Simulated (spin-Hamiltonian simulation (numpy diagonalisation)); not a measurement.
# Magnetometry of isolated spins: Gd³⁺

Computed from a spin Hamiltonian for Gd³⁺ in a powder, as isolated centres without exchange between them. Spin S = 7/2; g = 1.9920; D = 867 MHz; E = 27.8 MHz. χ is taken as moment over field at 0.5 T.

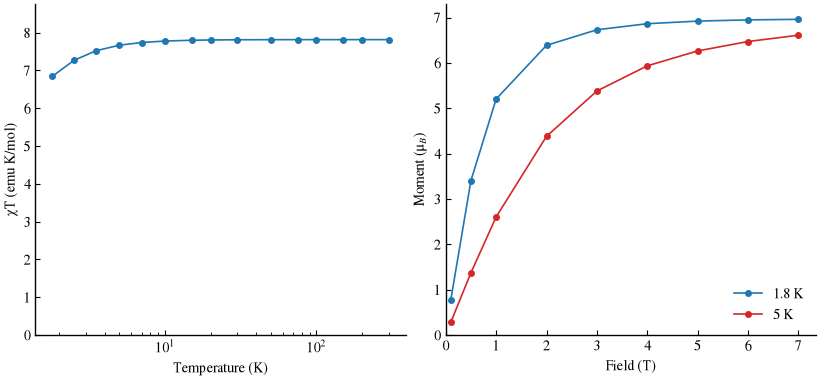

At 300 K χT is 7.815 emu K/mol, an effective moment of 7.91 μ_B. Free spins with S = 7/2 and these g values give the same: N_A μ_B² g² S(S + 1)/3k_B = 7.815. On cooling to 1.8 K it falls by 12 %. The field of 0.5 T used here begins to saturate the spins at such temperatures, which accounts for it. At 1.8 K and 7 T the moment is 6.96 μ_B, close to the saturation value g S = 6.97 μ_B.
